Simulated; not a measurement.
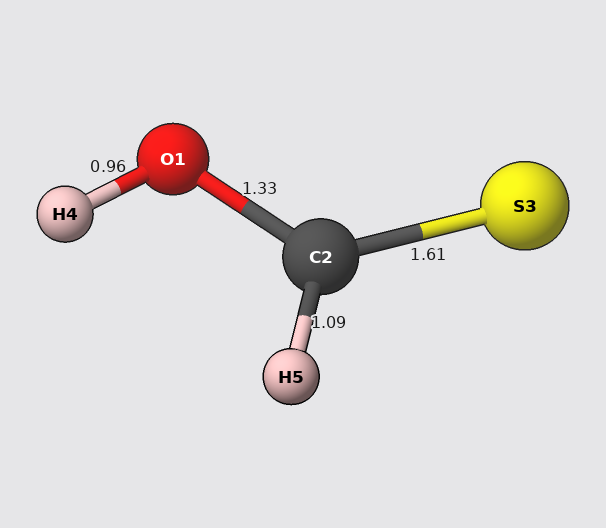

The numbers beside the sticks are distances in Å. Sticks don't show bond order. The geometry was computed by an optimisation with PBE0-D4/def2-TZVP. No frequency run is at hand to confirm it as a minimum.

Question: Which of the marked bonds are single, double, triple or aromatic?

Answer: O1–C2 single; O1–H4 single; C2–S3 double; C2–H5 single.

Question: Write the SMILES.

Answer: OC=S

The PBE0-D4/def2-TZVP relaxation behind this (5 atoms in its input) took 9.5 s of wall time on 2 threads of AMD EPYC 7B13. The host was shared, and the program was a development build.
